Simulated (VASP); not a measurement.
# Mesh, vacuum, cutoff and functional for Cr(110), part 4 of 6

Wanted: the error that each setting leaves in the work function or ionisation potential of Cr(110).

VASP 6.6.1, plane waves and PAW; the level of theory is named at each step.

So far. Step 5 (Another mesh, mesh points along a 16, k-mesh 16×16×1): Against the base run its depth below the vacuum changes by -0.06 eV and the energy by -2.4 meV an atom. Step 9 (Another vacuum, vacuum width 24): Against the base run its depth below the vacuum changes by +0.00 eV and the energy by +0.0 meV an atom.

### Step 10. A lower cutoff

Level of this step: PBEsol, spin-polarised from a ferromagnetic start; plane waves and PAW (Cr) (VASP).

A lower cutoff is cheaper, and the test is whether a potential difference survives it better than the total energy.

Contents of INCAR:

```
SYSTEM = Cr
PREC = Normal
ENCUT = 210
EDIFF = 1E-06
NELM = 120
ISMEAR = 1
SIGMA = 0.1
LREAL = .FALSE.
ALGO = Normal
GGA = PS
NBANDS = 44
ISPIN = 2
MAGMOM = 3 3 3 3 3 3 3
LASPH = .TRUE.
LMAXMIX = 4
LORBIT = 11
LWAVE = .FALSE.
LCHARG = .FALSE.
KPAR = 4
IDIPOL = 3
LDIPOL = .TRUE.
DIPOL = 0.5 0.5 0.5
LVHAR = .TRUE.
LVACPOTAV = .TRUE.
```

Contents of POSCAR:

```
Cr
1.0
    2.0364675298     -1.4400000000      0.0000000000
    2.0364675298      1.4400000000      0.0000000000
    0.0000000000      0.0000000000     30.2188051789
Cr
7
Direct
    0.0000000000      0.0000000000      0.2978277912
    0.5000000000      0.5000000000      0.3652185275
    0.0000000000      0.0000000000      0.4326092637
    0.5000000000      0.5000000000      0.5000000000
    0.0000000000      0.0000000000      0.5673907363
    0.5000000000      0.5000000000      0.6347814725
    0.0000000000      0.0000000000      0.7021722088
```

Contents of KPOINTS:

```
Automatic mesh
0
Gamma
11 11 1
0 0 0
```

Potentials, in the order of the species: Cr (PBE family, release 64).

Run with:

```console
> mpirun -np 4 vasp_std
```

Output:

```text
[... set-up lines as in an earlier step ...]
 entering main loop
       N       E                     dE             d eps       ncg     rms          rms(c)
DAV:   1     0.199924178857E+03    0.19992E+03   -0.98372E+03  6604   0.477E+02
DAV:   2    -0.587851389624E+02   -0.25871E+03   -0.23277E+03  6416   0.174E+02
DAV:   3    -0.727223331303E+02   -0.13937E+02   -0.12794E+02  6952   0.527E+01
DAV:   4    -0.730270959398E+02   -0.30476E+00   -0.29753E+00  6812   0.882E+00
[...]
DAV:   8    -0.109363033634E+03   -0.53697E+02   -0.98018E+01  9828   0.104E+02    0.690E+01
DAV:   9    -0.603771140532E+02    0.48986E+02   -0.46971E+01  8808   0.600E+01    0.264E+01
DAV:  10    -0.571454171239E+02    0.32317E+01   -0.14542E+01  9492   0.325E+01    0.175E+01
[... 98 further cycles ...]
DAV: 111    -0.683605117288E+02   -0.62029E-04   -0.67756E-06  6492   0.757E-03    0.118E-01
DAV: 112    -0.683605792616E+02   -0.67533E-04   -0.10628E-05  6696   0.113E-02    0.105E-01
DAV: 113    -0.683605928094E+02   -0.13548E-04   -0.16603E-06  5408   0.507E-03    0.103E-01
DAV: 114    -0.683606318496E+02   -0.39040E-04   -0.40432E-06  6192   0.663E-03    0.947E-02
[...]
DAV: 118    -0.683608467373E+02   -0.27357E-04   -0.33075E-05  6484   0.195E-02    0.190E-02
DAV: 119    -0.683608613526E+02   -0.14615E-04   -0.17041E-05  6508   0.134E-02    0.624E-03
DAV: 120    -0.683608693972E+02   -0.80446E-05   -0.26865E-06  5396   0.592E-03
 [... a notice as in an earlier step ...]

 [... a notice as in an earlier step ...]

   1 F= -.68360869E+02 E0= -.68360697E+02  d E =-.517224E-03  mag=     0.0004
```

Elapsed: 2.3 min, on 4 MPI ranks of AMD EPYC 9R45, shared host; peak memory 0.77 GiB.

From OUTCAR (step 10):

```text
 spin component 1
 k-point     1 :       0.0000    0.0000    0.0000
  band No.  band energies     occupation
    ...
     18      -0.1284      1.00000
     19      -0.0994      1.00000
     20       0.0234      1.00000
     21       0.3804      1.00000
     22       0.4048      1.00000
     23       0.9439     -0.01667
     24       1.1464     -0.00000
     25       1.5105     -0.00000
     26       1.5467     -0.00000
     27       1.6112     -0.00000
    ...

 k-point     2 :       0.0909   -0.0000    0.0000
  band No.  band energies     occupation
    ...
     19       0.0422      1.00000
     20       0.0489      1.00000
     21       0.1967      1.00000
     22       0.5211      1.00125
     23       0.7307      0.80220
     24       0.8900     -0.03540
     25       1.1726     -0.00000
     26       1.4180     -0.00000
     27       1.4622     -0.00000
     28       1.5617     -0.00000
    ...

  Total      -17.6485512    -16.5933821    -14.7759221      0.0000000      0.0000000      0.0000000
  in kB     -159.5410239   -150.0024074   -133.5727628      0.0000000      0.0000000      0.0000000
  external PRESSURE =    -147.7053980 kB  Pullay stress =       0.0000000 kB

 POSITION                                       TOTAL-FORCE (eV/Angst)
 -----------------------------------------------------------------------------------
      0.00000      0.00000      9.00000        -0.000000     -0.000000      1.213753
      2.03647      0.00000     11.03647         0.000000     -0.000000     -0.497263
      0.00000      0.00000     13.07294        -0.000000     -0.000000      0.007705
      2.03647      0.00000     15.10940        -0.000000      0.000000      0.000000
      0.00000      0.00000     17.14587        -0.000000     -0.000000     -0.007705
      2.03647      0.00000     19.18234         0.000000     -0.000000      0.497263
      0.00000      0.00000     21.21881        -0.000000     -0.000000     -1.213753
 -----------------------------------------------------------------------------------
    total drift:                               -0.000000      0.000000      0.000000

  FREE ENERGIE OF THE ION-ELECTRON SYSTEM (eV)
  ---------------------------------------------------
  free  energy   TOTEN  =       -68.3608693972 eV

  energy  without entropy=      -68.3603521728  energy(sigma->0) =      -68.36069699

 vacuum level on the upper side and lower side of the slab         5.762         5.762

 magnetization (x)
# of ion       s       p       d       tot
------------------------------------------
    1       -0.000  -0.000  -0.000  -0.000
    2        0.000   0.000   0.000   0.000
    3       -0.000  -0.000  -0.000  -0.000
    4        0.000   0.000   0.000   0.000
    5       -0.000  -0.000  -0.000  -0.000
    6        0.000   0.000   0.000   0.000
    7       -0.000  -0.000  -0.000  -0.000
--------------------------------------------------
tot         -0.000  -0.000  -0.000  -0.000

[... 6 parts as in an earlier step ...]

[... 19 further parts left out ...]
[key lines of the parts left out:]
E-fermi :   0.7694
```

The electronic loop did not meet EDIFF within NELM cycles, so this run is left out of the comparison.

### Step 11. A lower cutoff

INCAR, as its differences from that of step 10:

```diff
@@ -2,3 +2,3 @@
 PREC = Normal
-ENCUT = 210
+ENCUT = 280
 EDIFF = 1E-06
```

POSCAR is that of step 10.

KPOINTS is that of step 10.

Run with:

```console
> mpirun -np 4 vasp_std
```

Output:

```text
[... set-up lines as in an earlier step ...]
 entering main loop
       N       E                     dE             d eps       ncg     rms          rms(c)
DAV:   1     0.266064716902E+03    0.26606E+03   -0.11084E+04  6384   0.623E+02
DAV:   2    -0.512012662482E+02   -0.31727E+03   -0.28593E+03  6352   0.205E+02
DAV:   3    -0.721321251824E+02   -0.20931E+02   -0.18382E+02  6864   0.731E+01
DAV:   4    -0.729374265292E+02   -0.80530E+00   -0.76601E+00  6868   0.166E+01
[...]
DAV:  64    -0.685241627548E+02   -0.36410E-05   -0.70605E-07  3868   0.739E-03    0.135E-03
DAV:  65    -0.685241645303E+02   -0.17754E-05   -0.36155E-07  4104   0.303E-03    0.119E-03
DAV:  66    -0.685241652573E+02   -0.72704E-06   -0.12729E-07  3612   0.318E-03
 [... a notice as in an earlier step ...]

   1 F= -.68524165E+02 E0= -.68524085E+02  d E =-.241988E-03  mag=     0.0002
```

Wall time 1.8 min (4 MPI ranks); peak memory 0.98 GiB.

From OUTCAR (step 11):

```text
  Total      -13.2612966    -12.2614731    -10.4981932      0.0000000      0.0000000      0.0000000
  in kB     -119.8807099   -110.8424118    -94.9025488      0.0000000      0.0000000      0.0000000
  external PRESSURE =    -108.5418902 kB  Pullay stress =       0.0000000 kB

 POSITION                                       TOTAL-FORCE (eV/Angst)
 -----------------------------------------------------------------------------------
      0.00000      0.00000      9.00000        -0.000000      0.000000      1.186609
      2.03647      0.00000     11.03647         0.000000      0.000000     -0.498079
      0.00000      0.00000     13.07294         0.000000      0.000000      0.011396
      2.03647      0.00000     15.10940         0.000000      0.000000      0.000000
      0.00000      0.00000     17.14587         0.000000      0.000000     -0.011396
      2.03647      0.00000     19.18234        -0.000000      0.000000      0.498079
      0.00000      0.00000     21.21881        -0.000000      0.000000     -1.186609
 -----------------------------------------------------------------------------------
    total drift:                               -0.000000      0.000000      0.000000

  FREE ENERGIE OF THE ION-ELECTRON SYSTEM (eV)
  ---------------------------------------------------
  free  energy   TOTEN  =       -68.5241652573 eV

  energy  without entropy=      -68.5239232689  energy(sigma->0) =      -68.52408459

 magnetization (x)
# of ion       s       p       d       tot
------------------------------------------
    1       -0.000  -0.000  -0.000  -0.000
    2        0.000   0.000   0.000   0.000
    3       -0.000  -0.000  -0.000  -0.000
    4       -0.000  -0.000   0.000   0.000
    5       -0.000  -0.000  -0.000  -0.000
    6        0.000   0.000   0.000   0.000
    7       -0.000  -0.000  -0.000  -0.000
--------------------------------------------------
tot         -0.000  -0.000  -0.000  -0.000

[... 1 part as in an earlier step ...]

[... 2 further parts left out ...]
[key lines of the parts left out:]
E-fermi :   0.7781
```

Numbers from this step:

| Quantity | Value |
| --- | --- |
| electronic cycles | 66 |
| free energy (TOTEN) | -68.5242 eV |
| energy at zero smearing | -68.5241 eV |
| Fermi energy | 0.7781 eV |
| vacuum levels | 5.789, 5.789 eV |
| work functions of the upper and lower face | 5.011, 5.011 eV |
| highest filled level below the vacuum | 5.011 eV |

Against the base run its depth below the vacuum changes by -0.00 eV and the energy by -6.8 meV an atom.

### Step 12. Another smearing width

The width trades sharpness at the Fermi level against the mesh needed.

INCAR, as its differences from that of step 11:

```diff
@@ -2,3 +2,3 @@
 PREC = Normal
-ENCUT = 280
+ENCUT = 350
 EDIFF = 1E-06
@@ -6,3 +6,3 @@
 ISMEAR = 1
-SIGMA = 0.1
+SIGMA = 0.02
 LREAL = .FALSE.
```

POSCAR is that of step 11.

KPOINTS is that of step 11.

Run with:

```console
> mpirun -np 4 vasp_std
```

Output:

```text
[... set-up lines as in an earlier step ...]
 entering main loop
       N       E                     dE             d eps       ncg     rms          rms(c)
DAV:   1     0.298196037913E+03    0.29820E+03   -0.12571E+04  6360   0.737E+02
DAV:   2    -0.469998588093E+02   -0.34520E+03   -0.31195E+03  6340   0.215E+02
DAV:   3    -0.718589615974E+02   -0.24859E+02   -0.21598E+02  6804   0.830E+01
DAV:   4    -0.729221140154E+02   -0.10632E+01   -0.10007E+01  6904   0.197E+01
[...]
DAV:   8    -0.109086140640E+03   -0.53572E+02   -0.90417E+01 10748   0.124E+02    0.731E+01
DAV:   9    -0.648334734356E+02    0.44253E+02   -0.38038E+01  9428   0.686E+01    0.323E+01
DAV:  10    -0.576960562297E+02    0.71374E+01   -0.21713E+01 10904   0.471E+01    0.176E+01
[... 100 further cycles ...]
DAV: 111    -0.684657353605E+02    0.35869E-02   -0.10824E-03  9224   0.226E-01    0.880E-02
DAV: 112    -0.684637061487E+02    0.20292E-02   -0.13548E-04  6948   0.950E-02    0.852E-02
DAV: 113    -0.684657427545E+02   -0.20366E-02   -0.87990E-05  9540   0.609E-02    0.709E-02
DAV: 114    -0.684706391024E+02   -0.48963E-02   -0.27839E-04  8812   0.121E-01    0.576E-02
[...]
DAV: 118    -0.684738849465E+02   -0.39993E-03   -0.23230E-05  7240   0.320E-02    0.491E-02
DAV: 119    -0.684739389659E+02   -0.54019E-04   -0.75243E-06  5576   0.181E-02    0.430E-02
DAV: 120    -0.684740113767E+02   -0.72411E-04   -0.10036E-05  7328   0.183E-02
 [... a notice as in an earlier step ...]

 [... a notice as in an earlier step ...]

   1 F= -.68474011E+02 E0= -.68473978E+02  d E =-.101101E-03  mag=     0.0923
```

It took 4.7 min on 4 MPI ranks; peak memory 1.2 GiB.

From OUTCAR (step 12):

```text
 spin component 1
 k-point     1 :       0.0000    0.0000    0.0000
  band No.  band energies     occupation
    ...
     18      -0.1345      1.00000
     19      -0.1075      1.00000
     20       0.0136      1.00000
     21       0.3787      1.00000
     22       0.3936      1.00000
     23       0.9354     -0.00000
     24       1.1371     -0.00000
     25       1.5123      0.00000
     26       1.5517      0.00000
     27       1.6046      0.00000
    ...

 k-point     2 :       0.0909   -0.0000    0.0000
  band No.  band energies     occupation
    ...
     19       0.0368      1.00000
     20       0.0373      1.00000
     21       0.1905      1.00000
     22       0.5147      1.00000
     23       0.7224      1.00829
     24       0.8767     -0.00000
     25       1.1635      0.00000
     26       1.4194      0.00000
     27       1.4641      0.00000
     28       1.5648      0.00000
    ...

  Total      -13.4224597    -12.3042455    -10.7445807      0.0000000      0.0000000      0.0000000
  in kB     -121.3376065   -111.2290695    -97.1298655      0.0000000      0.0000000      0.0000000
  external PRESSURE =    -109.8988471 kB  Pullay stress =       0.0000000 kB

 POSITION                                       TOTAL-FORCE (eV/Angst)
 -----------------------------------------------------------------------------------
      0.00000      0.00000      9.00000        -0.000000      0.000000      1.196704
      2.03647      0.00000     11.03647         0.000000      0.000000     -0.495450
      0.00000      0.00000     13.07294         0.000000      0.000000      0.018723
      2.03647      0.00000     15.10940         0.000000      0.000000      0.000000
      0.00000      0.00000     17.14587         0.000000      0.000000     -0.018723
      2.03647      0.00000     19.18234         0.000000      0.000000      0.495450
      0.00000      0.00000     21.21881        -0.000000      0.000000     -1.196704
 -----------------------------------------------------------------------------------
    total drift:                                0.000000     -0.000000      0.000000

  FREE ENERGIE OF THE ION-ELECTRON SYSTEM (eV)
  ---------------------------------------------------
  free  energy   TOTEN  =       -68.4740113767 eV

  energy  without entropy=      -68.4739102758  energy(sigma->0) =      -68.47397768

 vacuum level on the upper side and lower side of the slab         5.799         5.799

 magnetization (x)
# of ion       s       p       d       tot
------------------------------------------
    1        0.001   0.004   0.024   0.029
    2       -0.000   0.001   0.001   0.002
    3        0.000   0.001   0.006   0.007
    4        0.000   0.004   0.008   0.012
    5        0.000   0.001   0.006   0.007
    6       -0.000   0.001   0.001   0.002
    7        0.001   0.004   0.024   0.029
--------------------------------------------------
tot          0.002   0.017   0.070   0.089

[... 9 parts as in an earlier step ...]

[... 16 further parts left out ...]
[key lines of the parts left out:]
E-fermi :   0.7622
```

The electronic loop did not meet EDIFF within NELM cycles, so this run is left out of the comparison.

### Step 13. Another smearing width

INCAR, as its differences from that of step 12:

```diff
@@ -6,3 +6,3 @@
 ISMEAR = 1
-SIGMA = 0.02
+SIGMA = 0.4
 LREAL = .FALSE.
```

POSCAR is that of step 12.

KPOINTS is that of step 12.

Run with:

```console
> mpirun -np 4 vasp_std
```

Output:

```text
[... set-up lines as in an earlier step ...]
 entering main loop
       N       E                     dE             d eps       ncg     rms          rms(c)
DAV:   1     0.298197225337E+03    0.29820E+03   -0.12571E+04  6360   0.737E+02
DAV:   2    -0.469983839982E+02   -0.34520E+03   -0.31197E+03  6340   0.215E+02
DAV:   3    -0.718564317352E+02   -0.24858E+02   -0.21636E+02  6804   0.830E+01
DAV:   4    -0.729176125541E+02   -0.10612E+01   -0.10004E+01  6904   0.197E+01
[...]
DAV:  50    -0.684615234950E+02   -0.80156E-05   -0.15148E-06  4868   0.539E-03    0.867E-03
DAV:  51    -0.684615196591E+02    0.38359E-05   -0.38543E-06  5168   0.111E-02    0.374E-03
DAV:  52    -0.684615199091E+02   -0.24994E-06   -0.87145E-07  4420   0.582E-03
 [... a notice as in an earlier step ...]

   1 F= -.68461520E+02 E0= -.68477749E+02  d E =0.486867E-01  mag=    -0.0011
```

Run time: 2 min. Hardware: 4 MPI ranks; peak memory 1.2 GiB.

From OUTCAR (step 13):

```text
  Total      -13.2031559    -12.7404150    -10.5913295     -0.0000000      0.0000000      0.0000000
  in kB     -119.3551241   -115.1719951    -95.7444910     -0.0000000      0.0000000      0.0000000
  external PRESSURE =    -110.0905367 kB  Pullay stress =       0.0000000 kB

 POSITION                                       TOTAL-FORCE (eV/Angst)
 -----------------------------------------------------------------------------------
      0.00000      0.00000      9.00000         0.000000      0.000000      1.170812
      2.03647      0.00000     11.03647        -0.000000      0.000000     -0.475635
      0.00000      0.00000     13.07294        -0.000000      0.000000      0.022738
      2.03647      0.00000     15.10940        -0.000000      0.000000      0.000000
      0.00000      0.00000     17.14587        -0.000000      0.000000     -0.022738
      2.03647      0.00000     19.18234         0.000000      0.000000      0.475635
      0.00000      0.00000     21.21881         0.000000      0.000000     -1.170812
 -----------------------------------------------------------------------------------
    total drift:                                0.000000      0.000000      0.000000

  FREE ENERGIE OF THE ION-ELECTRON SYSTEM (eV)
  ---------------------------------------------------
  free  energy   TOTEN  =       -68.4615199091 eV

  energy  without entropy=      -68.5102065686  energy(sigma->0) =      -68.47774880

 magnetization (x)
# of ion       s       p       d       tot
------------------------------------------
    1       -0.000  -0.000  -0.000  -0.000
    2        0.000   0.000   0.000   0.000
    3       -0.000  -0.000  -0.000  -0.000
    4        0.000   0.000  -0.000  -0.000
    5       -0.000  -0.000  -0.000  -0.000
    6        0.000   0.000   0.000   0.000
    7       -0.000  -0.000  -0.000  -0.000
--------------------------------------------------
tot         -0.000  -0.000  -0.001  -0.001

[... 2 parts as in an earlier step ...]

[... 1 further part left out ...]
[key lines of the parts left out:]
E-fermi :   0.8134
```

Numbers from this step:

| Property | Result |
| --- | --- |
| electronic cycles | 52 |
| free energy (TOTEN) | -68.4615 eV |
| energy at zero smearing | -68.4777 eV |
| Fermi energy | 0.8134 eV |
| vacuum levels | 5.777, 5.777 eV |
| work functions of the upper and lower face | 4.964, 4.964 eV |
| highest filled level below the vacuum | 4.964 eV |

Against the base run its depth below the vacuum changes by -0.05 eV and the energy by -0.2 meV an atom.

### Step 14. Cost and result by level

Times are for 4 MPI ranks of AMD EPYC 9R45, shared host. Results by setting:

| no. | run | electronic cycles | cutoff used less the lowest (eV) | pressure (GPa) | highest filled level below the vacuum (eV) | time | memory (GiB) |
| --- | --- | --- | --- | --- | --- | --- | --- |
| 1 | base run | 52 | 70 | -10.95 | 5.013 | 1.9 min | 1.2 |
| 2 | series over the vacuum | 55 | 70 | -9.130 | 5.013 | 2.5 min | 1.4 |
| 3 | series over the cutoff | 66 | 0 | -10.85 | 5.011 | 1.8 min | 0.98 |
| 4 | series over the smearing | 52 | 70 | -11.01 | 4.964 | 2 min | 1.2 |

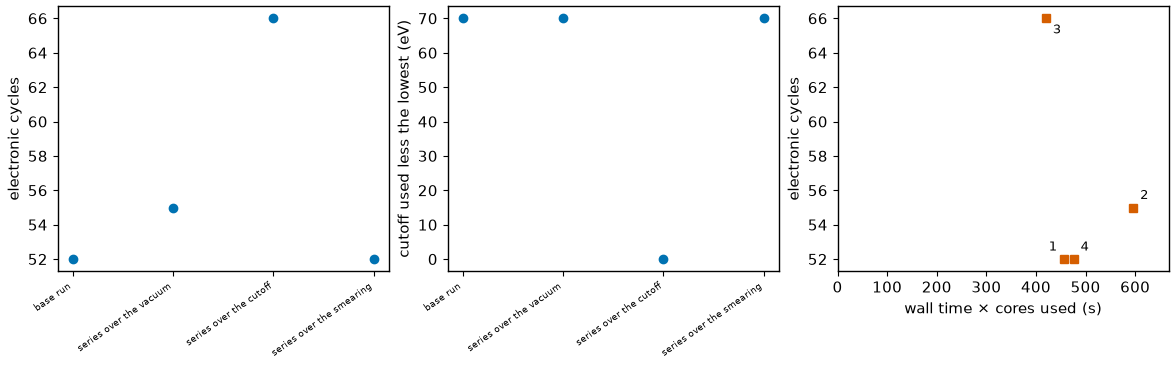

The series as plots; the last panel sets the first result against cost, with the runs numbered as in the table.

[end of part 4 of 6]

[Lines on the potential files, build, host, timing and source positions are cut from VASP's logs without a mark.]

[Logs are printed without paths, hosts, clocks, repeated set-up lines and the standing remarks that a program may print on its own settings, such as how far it seeks lower states.]

[Hosts, paths, dates, database ids (printed as entryN), source tags and the programs' standing remarks are cut or masked in the printed files.]

[Runs that stopped without an error message from VASP are left out.]

[In band tables of VASP the shares of atoms and orbitals are scaled to a sum of 1 inside the atoms' spheres.]
